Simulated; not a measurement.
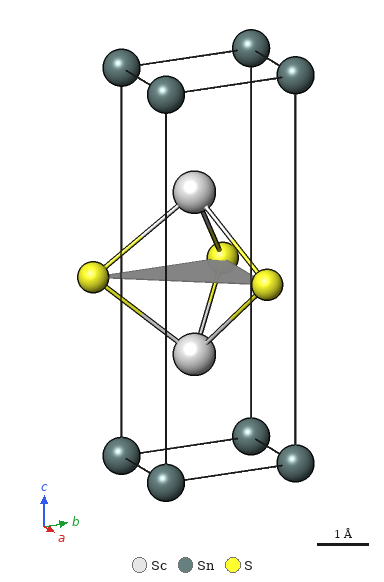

An orthographic polyhedral view of the structure, slightly off an axis. Thin lines show the conventional unit cell, with boundary atoms drawn in all their periodic places. Some neighbours outside the box are added.

Sc2SnS, space group P-6m2 (No. 187), a = 3.549 Å, b = 3.549 Å, c = 7.711 Å, α = 90.00°, β = 90.00°, γ = 120.00°. The model was built from a structure type filled with these elements by a generator (whether the compound takes this form wasn't checked). Earlier steps of the study, as a rule a relaxation of our own, may have changed the cell and positions, so they can lie some per cent off the listed ones. The program was used for an electronic-structure calculation on it.

This one geometry was computed with an electronic-structure code (DFT, plane waves, PAW) at three levels of theory: LDA, r2SCAN and PBE.

Question: Which level gives the highest pressure at this volume, and what does that say about its equilibrium volume?

Answer: Highest: PBE (0.0 GPa), which points to the largest equilibrium volume. Lowest, with the smallest volume: LDA (-5.9 GPa). Levels within 0.5 GPa of each other can't be told apart.

Question: How does the band gap change with the level of theory?

Answer: All levels give a metal.

Question: Collect the results in a table.

Answer:
| level | cutoff (eV) | k-mesh of the run's cell | gap (eV) | pressure (GPa) |
| --- | --- | --- | --- | --- |
| LDA | 420 | 18×18×6 | metal | -5.9 |
| r2SCAN | 500 | 18×18×6 | metal | -0.7 |
| PBE | 420 | 18×18×6 | metal | 0.0 |

Gaps are taken on the k-mesh, the band path or extra points of each run.

Wall time of the runs with 4 atoms in the input: PBE single point, 62 s; LDA single point, 62 s; r2SCAN single point, 1.9 min. They ran on one thread of Intel Xeon 6975P-C (Granite Rapids). Launch command: `dft run input.yaml --threads 1 --pin off --max-ram 3072MiB --backend cpu --events-out ev --progress --plain --runs-dir out`. The times give a sense of scale, and aren't a controlled comparison. The hosts were shared with other jobs. The program was a development build.
